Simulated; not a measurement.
## Pt(100) / 1 layer LiF / Pt(100) under bias

How much leaks through the barrier in Pt(100) / 1 layer LiF / Pt(100)?

Method: plane-wave DFT, PBE+D3(BJ), PAW files; relaxation of a short slab with its lowest layers held; PAW set soft_1, in the first sound run; inputs show where later runs differ.

## 1. The starting structure

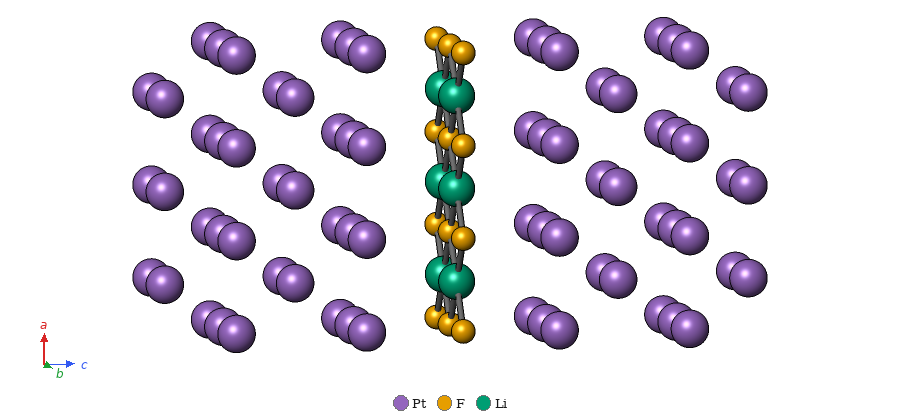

Start, viewed from the side, with the c axis across the page; platinum purple, fluorine orange, lithium teal. 3×2×1 cells are drawn. Some periodic images of atoms are drawn too.

The cell holds 10 atoms: 8 Pt, 1 F and 1 Li. Its edges and angles: a = 2.773 Å, b = 2.773 Å, c = 32.565 Å, α = 90.0°, β = 90.0°, γ = 90.0°. It derives from LiF and Pt. Vacuum lies along c.

## 2. Relaxing the junction's middle

The distances at the junction aren't known in advance. A short slab of four layers a side finds them cheaply; its lowest layers are held. D3(BJ) dispersion is added in case the barrier binds weakly; it also acts between the metal's atoms, where it tends to overbind.

File input.yaml:

```yaml
crystal:
  lattice:
    - [2.7731313745, 0.0, 0.0]
    - [0.0, 2.7731313745, 0.0]
    - [0.0, 0.0, 32.5654]
  atoms:
    - { symbol: Pt, position: [0.5, 0.5, 0.1842446277] }
    - { symbol: Pt, position: [0.0, 0.0, 0.2444588428] }
    - { symbol: Pt, position: [0.5, 0.5, 0.3046730579] }
    - { symbol: Pt, position: [0.0, 0.0, 0.364887273] }
    - { symbol: F, position: [0.0, 0.0, 0.4539388431] }
    - { symbol: Li, position: [0.5, 0.5, 0.4539388431] }
    - { symbol: Pt, position: [0.0, 0.0, 0.5429904131] }
    - { symbol: Pt, position: [0.5, 0.5, 0.6032046282] }
    - { symbol: Pt, position: [0.0, 0.0, 0.6634188433] }
    - { symbol: Pt, position: [0.5, 0.5, 0.7236330584] }
kpoints:
  mp_grid: { grid: [9, 9, 1] }
hamiltonian:
  xc: pbe
  dispersion: d3bj
  pseudopotentials: { kind: paw, paw: { folder: soft_1 } }
scf:
  occupations: { method: fermi_dirac, width: 0.1 }
relax:
  f_tol: 0.03
  max_steps: 80
  constraints: [{ sites: [0, 1] }]
output:
  write_potential: true
  write_density: true
  volumetric_format: npy
```

Started as:

```sh
$ dft run input.yaml --threads 4 --pin off --max-ram 15360MiB --backend cpu --events-out ev --progress --plain --runs-dir out
```

Numbers of over 12 decimals in the logs are rounded to 6 here.

Log:

```text
Warning: crystal.symmetry: narrowed to the stabiliser of the relax constraints — unitary ops 16 → 8; lowered at sites 0, 1, 8, 9 (the operations that carried what is held of a site onto what its image site leaves free; the constrained walk keeps no symmetry that its constraints do not admit)
Engine: dft, aarch64-unknown-linux-gnu
Pseudopotentials: kind: paw
Pseudopotential: Pt, paw, valence charge 18, recommended cutoff 420 eV (normal), soft_1/Pt.paw
Pseudopotential: F, paw, valence charge 7, recommended cutoff 420 eV (normal), soft_1/F.paw
Pseudopotential: Li, paw, valence charge 3, recommended cutoff 420 eV (normal), soft_1/Li.paw
Functional definition: PBE
  parameter kappa = 0.804
  parameter beta = 0.066725
  exchange = pbe_x(kappa = kappa, mu = beta*pi^2/3)
  correlation = pbe_c(beta = beta)
Crystal: 10 atoms, lattice volume = 250.436 Å³
Basis set: ecut = 420 eV, 4985 PW (Γ), exchange–correlation on 40×40×450 points (8 copies of the dense FFT grid, shifted against one another)
Bands: 93, of which v1, the nominal top of the filled ones, is band 77 counted from 1 (76 counted from 0)
Symmetry: 8 space group operations
k-points: 15 of 81
Non-local potential: Pt, projectors of the file, l = 0: 3, l = 1: 2, l = 2: 2, l = 3: 1
Non-local potential: F, projectors of the file, l = 0: 2, l = 1: 2, l = 2: 1
Non-local potential: Li, projectors of the file, l = 0: 3, l = 1: 2, l = 2: 1
PAW form: soft (Blöchl's): semilocal exchange-correlation on the pseudo side does not see the compensation charge
PAW one-centre angular grid: Pt, 590 points (default); XC on 64 Gauss nodes
PAW one-centre angular grid: F, 110 points (default); XC on 64 Gauss nodes
PAW one-centre angular grid: Li, 110 points (default); XC on 96 Gauss nodes
Initial density: superposition of atomic densities (neutral atoms: chi_scale 0, normalization atom)
Initial wavefunctions: pseudopotential atomic-orbital guess
Functional: x = pbe(κ = 0.804, μ = 0.219515), c = pbe(β = 0.066725)
SCF iter   1: F=—  HF=-101220.890884 eV  |F-HF|=—  |Δ(HF+E_count)|=         —  Δρ=7.94e-2  dr2=3.86e1  ethr=3.10e-3  ⟨swp⟩=6.6  Hψ=5395  notcnv=0  defer=11
preconditioner: auto → LDOS  [metal: Δε(μ)=0.068 eV  Ē_g=7.704 eV  σ=0.100 eV  W_gap=0.17  n_scr=70 (ndim 8)  ℏωp=21.8 eV  f_vac=0.365  D(μ)=11.48/eV (n_scr^D=104)  β→1.0]
SCF iter   2: F=—  HF=-101219.850614 eV  |F-HF|=—  |Δ(HF+E_count)|=    1.04e0  Δρ=1.20e-1  dr2=7.09e1  ethr=3.10e-3  ⟨swp⟩=3.8  Hψ=3635  notcnv=0  defer=69
SCF iter   3: F=—  HF=-101215.899509 eV  |F-HF|=—  |Δ(HF+E_count)|=    3.95e0  Δρ=1.69e-2  dr2=3.44e0  ethr=3.10e-3  ⟨swp⟩=2.5  Hψ=2484  notcnv=0  defer=76
SCF iter   4: F=—  HF=-101215.811690 eV  |F-HF|=—  |Δ(HF+E_count)|=   8.78e-2  Δρ=1.50e-2  dr2=2.27e0  ethr=2.23e-3  ⟨swp⟩=2.1  Hψ=1830  notcnv=0  defer=71
SCF iter   5: F=—  HF=-101215.651787 eV  |F-HF|=—  |Δ(HF+E_count)|=   1.60e-1  Δρ=5.72e-3  dr2=5.57e-1  ethr=1.47e-3  ⟨swp⟩=2.0  Hψ=2018  notcnv=0  defer=71
SCF iter   6: F=—  HF=-101215.610207 eV  |F-HF|=—  |Δ(HF+E_count)|=   4.16e-2  Δρ=2.88e-3  dr2=6.10e-2  ethr=3.62e-4  ⟨swp⟩=1.7  Hψ=1681  notcnv=0  defer=73
SCF iter   7: F=—  HF=-101215.601372 eV  |F-HF|=—  |Δ(HF+E_count)|=   8.84e-3  Δρ=6.44e-4  dr2=5.13e-3  ethr=3.96e-5  ⟨swp⟩=2.3  Hψ=2106  notcnv=0  defer=73
SCF iter   8: F=—  HF=-101215.600859 eV  |F-HF|=—  |Δ(HF+E_count)|=   5.13e-4  Δρ=3.27e-4  dr2=8.90e-4  ethr=3.33e-6  ⟨swp⟩=2.3  Hψ=2090  notcnv=0  defer=72
SCF iter   9: F=—  HF=-101215.600808 eV  |F-HF|=—  |Δ(HF+E_count)|=   5.08e-5  Δρ=1.18e-4  dr2=1.55e-4  ethr=5.78e-7  ⟨swp⟩=2.1  Hψ=1866  notcnv=0  defer=72
SCF iter  10: F=—  HF=-101215.600821 eV  |F-HF|=—  |Δ(HF+E_count)|=   1.30e-5  Δρ=6.19e-5  dr2=2.75e-5  ethr=1.01e-7  ⟨swp⟩=1.9  Hψ=1797  notcnv=0  defer=72
SCF iter  11: F=-101215.600822 eV  HF=-101215.600824 eV  |F-HF|=2.21e-6  |Δ(HF+E_count)|=   3.16e-6  Δρ=2.41e-5  dr2=3.13e-6  ethr=1.46e-8  ⟨swp⟩=12.2  Hψ=12495  notcnv=0
SCF 1 converged in 11 iterations: F = -101215.600822 eV  dr2 = 3.13e-6
  Residual-converged pass: ⟨swp⟩=1.0  Hψ=1455  notcnv=0  max |occ|·‖R‖ = 7.0e-9 eV (tolerance 1.0e-8 eV)  dr2=3.13e-6  dr2_onsite=6.17e-8  max |Δocc| = 1.9e-11
  greatest PAW one-centre occupation: 1.000 electrons in one spin orbital (limit 2), on the Pt atom at site 7 (counted from 0), in its partial waves of l = 0
relax step   1: F+E_penalty+E_count = -101215.60082173 eV  Δ(F+E_penalty+E_count) = +0.000e0 eV  max|allowed force component| = 1.074e-1 eV/Å  Δτ_max = 0.0000 Å  (11 SCF iters, dr2 threshold 2.25e-5 eV, accepted)
Initial density: handed on by an earlier stage of this run
Initial wavefunctions: those handed on with the density
SCF iter   1: F=—  HF=-101215.731161 eV  |F-HF|=—  |Δ(HF+E_count)|=         —  Δρ=1.67e-2  dr2=5.71e0  ethr=3.10e-3  ⟨swp⟩=5.8  Hψ=3701  notcnv=0  defer=46
preconditioner: auto → LDOS  [metal: Δε(μ)=0.012 eV  Ē_g=8.199 eV  σ=0.100 eV  W_gap=0.03  n_scr=70 (ndim 8)  ℏωp=22.0 eV  f_vac=0.372  D(μ)=14.50/eV (n_scr^D=144)  β→1.0]
SCF iter   2: F=—  HF=-101215.678192 eV  |F-HF|=—  |Δ(HF+E_count)|=   5.30e-2  Δρ=6.35e-3  dr2=3.28e-1  ethr=3.10e-3  ⟨swp⟩=2.0  Hψ=1757  notcnv=0  defer=70
SCF iter   3: F=—  HF=-101215.645121 eV  |F-HF|=—  |Δ(HF+E_count)|=   3.31e-2  Δρ=4.37e-3  dr2=7.47e-2  ethr=2.13e-4  ⟨swp⟩=2.6  Hψ=2553  notcnv=0  defer=74
SCF iter   4: F=—  HF=-101215.628453 eV  |F-HF|=—  |Δ(HF+E_count)|=   1.67e-2  Δρ=6.36e-4  dr2=3.79e-3  ethr=4.85e-5  ⟨swp⟩=2.3  Hψ=2412  notcnv=0  defer=74
SCF iter   5: F=—  HF=-101215.628031 eV  |F-HF|=—  |Δ(HF+E_count)|=   4.22e-4  Δρ=3.14e-4  dr2=7.22e-4  ethr=2.46e-6  ⟨swp⟩=2.8  Hψ=2146  notcnv=0  defer=74
SCF iter   6: F=—  HF=-101215.628027 eV  |F-HF|=—  |Δ(HF+E_count)|=   4.01e-6  Δρ=1.73e-4  dr2=1.92e-4  ethr=4.69e-7  ⟨swp⟩=2.0  Hψ=1648  notcnv=0  defer=74
SCF iter   7: F=—  HF=-101215.627995 eV  |F-HF|=—  |Δ(HF+E_count)|=   3.19e-5  Δρ=8.70e-5  dr2=6.08e-5  ethr=1.24e-7  ⟨swp⟩=1.5  Hψ=1353  notcnv=0  defer=74
SCF iter   8: F=—  HF=-101215.627444 eV  |F-HF|=—  |Δ(HF+E_count)|=   5.51e-4  Δρ=2.86e-5  dr2=7.34e-6  ethr=3.95e-8  ⟨swp⟩=2.0  Hψ=1644  notcnv=0  defer=73
SCF iter   9: F=—  HF=-101215.627445 eV  |F-HF|=—  |Δ(HF+E_count)|=   4.18e-7  Δρ=8.92e-6  dr2=6.22e-7  ethr=4.76e-9  ⟨swp⟩=2.0  Hψ=1912  notcnv=0  defer=73
SCF iter  10: F=-101215.627445 eV  HF=-101215.627445 eV  |F-HF|=2.58e-8  |Δ(HF+E_count)|=   5.04e-8  Δρ=2.55e-6  dr2=6.35e-8  ethr=6.49e-11  ⟨swp⟩=11.1  Hψ=10651  notcnv=0
SCF 2 converged in 10 iterations: F = -101215.627445 eV  dr2 = 6.35e-8
  greatest PAW one-centre occupation: 1.000 electrons in one spin orbital (limit 2), on the Pt atom at site 8 (counted from 0), in its partial waves of l = 0
relax step   2: F+E_penalty+E_count = -101215.62744459 eV  Δ(F+E_penalty+E_count) = -2.662e-2 eV  max|allowed force component| = 1.805e-1 eV/Å  Δτ_max = 0.1942 Å  (10 SCF iters, accepted)
iter 1 solved again at ethr=2.26e-3 eV; its pass at ethr=3.10e-3 eV (dr2=3.48e0 eV) is discarded
SCF iter   1: F=—  HF=-101215.755507 eV  |F-HF|=—  |Δ(HF+E_count)|=         —  Δρ=1.60e-2  dr2=3.48e0  ethr=2.26e-3  ⟨swp⟩=1.0  Hψ=5204  notcnv=0  defer=43
preconditioner: auto → LDOS  [metal: Δε(μ)=0.019 eV  Ē_g=8.257 eV  σ=0.100 eV  W_gap=0.05  n_scr=70 (ndim 8)  ℏωp=22.0 eV  f_vac=0.375  D(μ)=14.58/eV (n_scr^D=152)  β→1.0]
SCF iter   2: F=—  HF=-101215.717782 eV  |F-HF|=—  |Δ(HF+E_count)|=   3.77e-2  Δρ=7.65e-3  dr2=4.12e-1  ethr=2.26e-3  ⟨swp⟩=2.0  Hψ=2025  notcnv=0  defer=43
SCF iter   3: F=—  HF=-101215.672465 eV  |F-HF|=—  |Δ(HF+E_count)|=   4.53e-2  Δρ=4.87e-3  dr2=1.17e-1  ethr=2.68e-4  ⟨swp⟩=2.5  Hψ=2494  notcnv=0  defer=57
SCF iter   4: F=—  HF=-101215.648772 eV  |F-HF|=—  |Δ(HF+E_count)|=   2.37e-2  Δρ=9.82e-4  dr2=3.55e-3  ethr=7.62e-5  ⟨swp⟩=2.0  Hψ=2220  notcnv=0  defer=69
SCF iter   5: F=—  HF=-101215.647857 eV  |F-HF|=—  |Δ(HF+E_count)|=   9.15e-4  Δρ=3.44e-4  dr2=1.17e-3  ethr=2.31e-6  ⟨swp⟩=2.2  Hψ=2483  notcnv=0  defer=71
SCF iter   6: F=—  HF=-101215.647240 eV  |F-HF|=—  |Δ(HF+E_count)|=   6.17e-4  Δρ=1.74e-4  dr2=1.99e-4  ethr=7.59e-7  ⟨swp⟩=2.0  Hψ=1862  notcnv=0  defer=73
SCF iter   7: F=—  HF=-101215.647231 eV  |F-HF|=—  |Δ(HF+E_count)|=   8.35e-6  Δρ=8.17e-5  dr2=6.21e-5  ethr=1.29e-7  ⟨swp⟩=2.0  Hψ=1703  notcnv=0  defer=73
SCF iter   8: F=—  HF=-101215.647229 eV  |F-HF|=—  |Δ(HF+E_count)|=   2.27e-6  Δρ=4.23e-5  dr2=1.49e-5  ethr=4.03e-8  ⟨swp⟩=1.6  Hψ=1493  notcnv=0  defer=73
SCF iter   9: F=-101215.647228 eV  HF=-101215.647229 eV  |F-HF|=8.35e-7  |Δ(HF+E_count)|=   2.36e-7  Δρ=1.05e-5  dr2=1.03e-6  ethr=1.32e-9  ⟨swp⟩=10.5  Hψ=11769  notcnv=0
SCF 3 converged in 9 iterations: F = -101215.647228 eV  dr2 = 1.03e-6
relax step   3: F+E_penalty+E_count = -101215.64722784 eV  Δ(F+E_penalty+E_count) = -1.978e-2 eV  max|allowed force component| = 6.970e-2 eV/Å  Δτ_max = 0.1911 Å  (9 SCF iters, dr2 threshold 2.04e-6 eV, accepted)
[...]
relax step   4: F+E_penalty+E_count = -101215.65057934 eV  Δ(F+E_penalty+E_count) = -3.351e-3 eV  max|allowed force component| = 4.415e-2 eV/Å  Δτ_max = 0.1893 Å  (11 SCF iters, accepted)
SCF iter   1: F=—  HF=-101215.658734 eV  |F-HF|=—  |Δ(HF+E_count)|=         —  Δρ=2.91e-3  dr2=9.35e-2  ethr=1.09e-3  ⟨swp⟩=3.3  Hψ=2529  notcnv=0  defer=79
preconditioner: auto → LDOS  [metal: Δε(μ)=0.009 eV  Ē_g=8.292 eV  σ=0.100 eV  W_gap=0.02  n_scr=70 (ndim 8)  ℏωp=22.0 eV  f_vac=0.380  D(μ)=14.80/eV (n_scr^D=160)  β→1.0]
SCF iter   2: F=—  HF=-101215.656188 eV  |F-HF|=—  |Δ(HF+E_count)|=   2.55e-3  Δρ=1.65e-3  dr2=1.30e-2  ethr=6.07e-5  ⟨swp⟩=2.0  Hψ=2163  notcnv=0  defer=79
SCF iter   3: F=—  HF=-101215.653678 eV  |F-HF|=—  |Δ(HF+E_count)|=   2.51e-3  Δρ=5.28e-4  dr2=2.22e-3  ethr=8.46e-6  ⟨swp⟩=2.8  Hψ=2233  notcnv=0  defer=79
SCF iter   4: F=—  HF=-101215.653315 eV  |F-HF|=—  |Δ(HF+E_count)|=   3.63e-4  Δρ=1.57e-4  dr2=2.41e-4  ethr=1.44e-6  ⟨swp⟩=2.9  Hψ=2416  notcnv=0  defer=79
SCF iter   5: F=—  HF=-101215.653318 eV  |F-HF|=—  |Δ(HF+E_count)|=   2.88e-6  Δρ=7.87e-5  dr2=7.39e-5  ethr=1.56e-7  ⟨swp⟩=2.0  Hψ=1944  notcnv=0  defer=79
SCF iter   6: F=—  HF=-101215.652777 eV  |F-HF|=—  |Δ(HF+E_count)|=   5.41e-4  Δρ=3.07e-5  dr2=1.35e-5  ethr=4.80e-8  ⟨swp⟩=1.9  Hψ=1644  notcnv=0  defer=79
SCF iter   7: F=—  HF=-101215.652777 eV  |F-HF|=—  |Δ(HF+E_count)|=   5.19e-7  Δρ=1.30e-5  dr2=1.63e-6  ethr=8.79e-9  ⟨swp⟩=1.6  Hψ=1514  notcnv=0  defer=79
SCF iter   8: F=—  HF=-101215.652777 eV  |F-HF|=—  |Δ(HF+E_count)|=   7.36e-8  Δρ=6.65e-6  dr2=4.34e-7  ethr=1.06e-9  ⟨swp⟩=1.9  Hψ=1751  notcnv=0  defer=79
SCF iter   9: F=-101215.652777 eV  HF=-101215.652777 eV  |F-HF|=8.82e-9  |Δ(HF+E_count)|=   5.50e-8  Δρ=2.24e-6  dr2=3.35e-8  ethr=6.49e-11  ⟨swp⟩=9.5  Hψ=10537  notcnv=0
SCF 5 converged in 9 iterations: F = -101215.652777 eV  dr2 = 3.35e-8
relax step   5: F+E_penalty+E_count = -101215.65277736 eV  Δ(F+E_penalty+E_count) = -2.198e-3 eV  max|allowed force component| = 1.093e-2 eV/Å  Δτ_max = 0.0492 Å  (9 SCF iters, accepted)
NSCF: frozen V_eff on 15 k-points
the band table was solved once a step of the walk had ended and its energy, with any forces and stress, was formed, with the checks that follow a solve (7482 applications of the Hamiltonian). They found nothing against the state; the energy, forces and stress were not computed again (output.eigenvalues in the input reference)
WARN: The output density's exchange-correlation potential varies sharply where the density is thin. Do not read a vacuum level from v_tot or v_xc, or from such a field of the output density. On a cell that repeats whose density bears no net charge and no dipole along the vacuum's axis use v_es (v_loc + v_h of the components); under efield.dipole_correction with no amplitude use v_es + v_field, which holds any externa [...]
SCF converged after 9 iterations
Free energy (F): -101215.652777 eV
Harris-Foulkes:  -101215.652777 eV  (|F-HF|=8.82e-9)
Internal energy: -101215.190857 eV  (E = F + TS)
E sigma→0 (E₀):  -101215.421817 eV
Entropy (-TS):   -0.461920 eV (-46.192 meV/atom)
Fermi energy:    8.997009 eV
--- Per-component energies (eV) ---
  E_band       = -3125.353775
  E_kinetic    = 4986.623793
  E_local      = -241395.542150  (includes V_loc(G=0)·N_el)
  E_nonlocal   = 1699.354316
  E_hartree    = 118245.632312
  E_xc         = -1940.705597
  E_vxc        = -2275.792947  (∫ρ·V_xc dr)
  E_paw        = -76100.184710  (= ΣΔE_a)
  E_vpaw       = -2631.262642  (= ΣTr[D̂ρ^β])
  E_aug_tail   = 0.010059  (compensation charges beyond the density's cutoff)
  E_ewald      = 93294.852469
  E_disp       = -5.231349  (pairwise vdW)
  E_smearing   = -0.461920  (= −TS)
  E_closure    = -0.000000  (closes the sum)
  Σ components = -101215.652777   (vs F -101215.652777, Δ=0.00e0)
--- Forces (eV/Å), atoms counted from 1 ---
  atom   1  Pt     0.00000000     0.00000000     0.10974712
  atom   2  Pt    -0.00000000     0.00000000    -0.14223598
  atom   3  Pt    -0.00000000     0.00000000     0.01092551
  atom   4  Pt     0.00000000     0.00000000     0.01047890
  atom   5  F      0.00000000     0.00000000     0.00383788
  atom   6  Li    -0.00000000     0.00000000     0.00471052
  atom   7  Pt    -0.00000000     0.00000000    -0.00951498
  atom   8  Pt     0.00000000     0.00000000     0.00991462
  atom   9  Pt    -0.00000000     0.00000000     0.00060366
  atom  10  Pt    -0.00000000     0.00000000     0.00143473
  max |Σ_I F_I| component: 9.80e-5 eV/Å
--- Band table (eV; the first three rows and the last of 15) ---
  k-point 0: bands = [... 73 lower, 8.2710, 8.2710, 8.9195, 8.9234, 9.1152, 9.1187, 9.1422, 9.2269, ... 12 higher]
  k-point 1: bands = [... 73 lower, 8.4955, 8.5909, 8.5979, 8.6369, 8.6431, 8.8137, 8.9470, 8.9502, ... 12 higher]
  k-point 2: bands = [... 73 lower, 8.2492, 8.2531, 8.4041, 8.4135, 8.8332, 9.0051, 9.0130, 9.2203, ... 12 higher]
  k-point 14: bands = [... 73 lower, 9.6651, 9.6700, 9.8024, 9.8131, 11.3314, 11.3704, 12.9391, 12.9817, ... 12 higher]
--- Relaxed structure (5 steps of the walk, 5 accepted, 0 SCFs on fresh bases) ---
  F+E_penalty+E_count = -101215.65277736 eV   max|allowed force component| = 1.093e-2 eV/Å
  atoms:
    - { symbol: Pt, position: [0.5, 0.5, 0.184245] }
    - { symbol: Pt, position: [0.0, 0.0, 0.244459] }
    - { symbol: Pt, position: [0.5, 0.5, 0.304498] }
    - { symbol: Pt, position: [0, 0.0, 0.364641] }
    - { symbol: F, position: [0, 0.0, 0.445637] }
    - { symbol: Li, position: [0.5, 0.5, 0.445614] }
    - { symbol: Pt, position: [0, 0.0, 0.526909] }
    - { symbol: Pt, position: [0.5, 0.5, 0.587075] }
    - { symbol: Pt, position: [0, 0.0, 0.647256] }
    - { symbol: Pt, position: [0.5, 0.5, 0.706996] }
```

Elapsed: 46 s, on 4 threads of Arm Neoverse V2, shared host; peak memory 0.89 GiB.

Step by step:

```csv
step,energy less that of the first step (eV),largest force component (eV/Å)
1,0.0000,0.1074
2,-0.0266,0.1805
3,-0.0464,0.0697
4,-0.0498,0.0442
5,-0.0520,0.0109
```

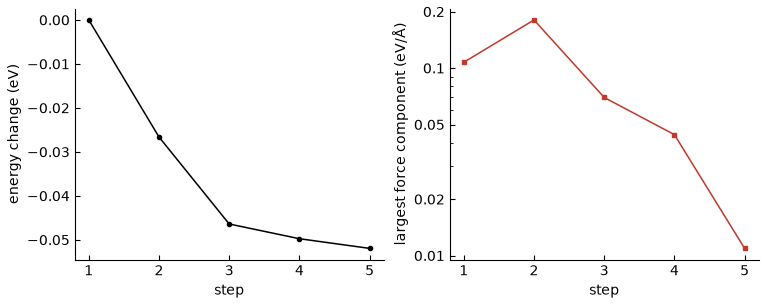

Energy and largest force along the relaxation.

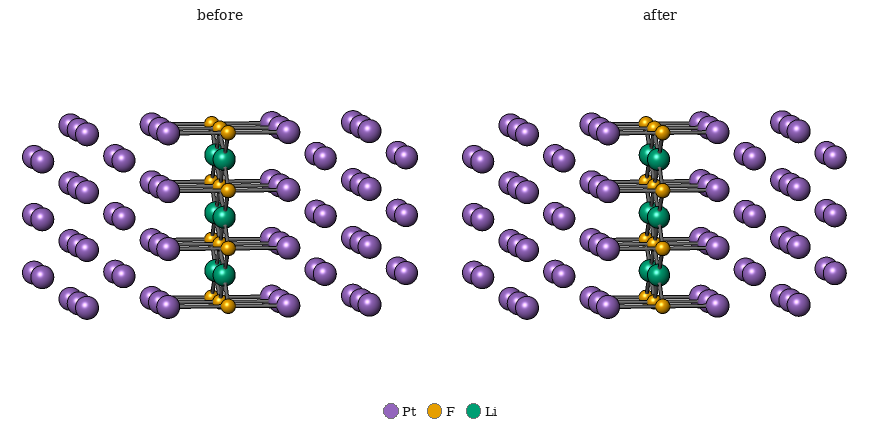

Before and after, at one scale.

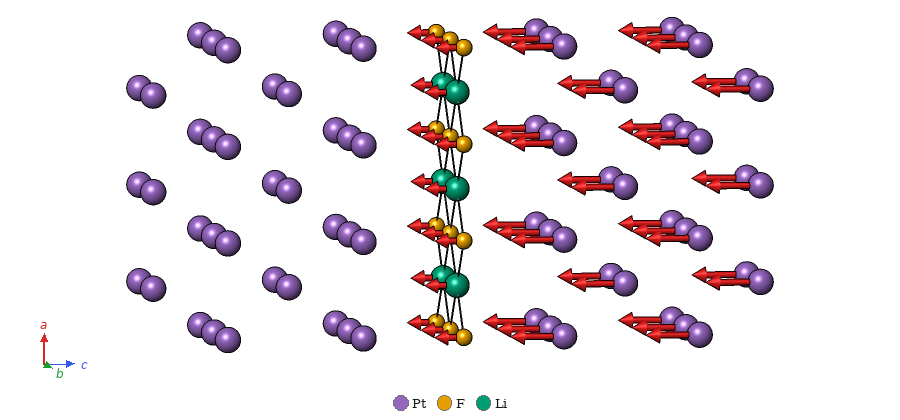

Displacements in the relaxation, exaggerated; the longest in the cell stands for 0.54 Å. 3×2×1 cells are drawn. Some periodic images of atoms are drawn too.

The atoms that moved most (Å):

```csv
atom,dx,dy,dz,length
Pt10,0.000,0.000,-0.542,0.542
Pt9,0.000,0.000,-0.526,0.526
Pt8,0.000,0.000,-0.525,0.525
Pt7,0.000,0.000,-0.524,0.524
Li6,0.000,0.000,-0.271,0.271
F5,0.000,0.000,-0.270,0.270
Pt4,0.000,0.000,-0.008,0.008
Pt3,0.000,0.000,-0.006,0.006
```

This step gave:

```
free energy             : -101215.6528 eV
energy at zero smearing : -101215.4218 eV
Fermi energy            : 8.997 eV
```

The largest force component on a free atom ends at 0.011 eV/Å, under the tolerance of 0.03, after 5 steps.

(Continued in part 2 of 2.)

[Logs are printed without paths, hosts, clocks, repeated set-up lines and the standing remarks that a program may print on its own settings, such as how far it seeks lower states.]

[Hosts, paths, dates, database ids (printed as entryN), source tags and the programs' standing remarks are cut or masked in the printed files.]
